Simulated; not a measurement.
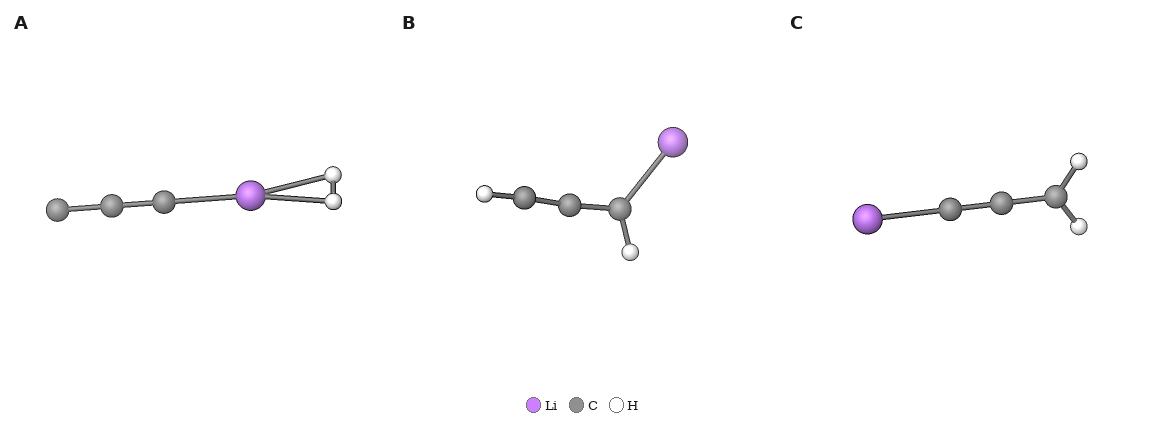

3 stationary structures of one formula. The species has charge +1 and is a spin singlet. Geometries: PBE0-D4/def2-TZVP. Electronic energies: RHF-CCSD(T) (frozen core)/def2-TZVPP, without zero-point energy. No frequency run is at hand to confirm each as a minimum.

Which structure is the most stable?

Answer. C is lowest; B lies 67.7 kJ/mol above it (Cs), A lies 345.9 kJ/mol above it.

Cost: 3 timed runs behind this (CCSD(T)/def2-TZVPP; inputs of 6 atoms) took 12 s of wall time each, on 2 threads of Arm Neoverse V1. The hosts were shared, so the times are rough. The program was a development build.
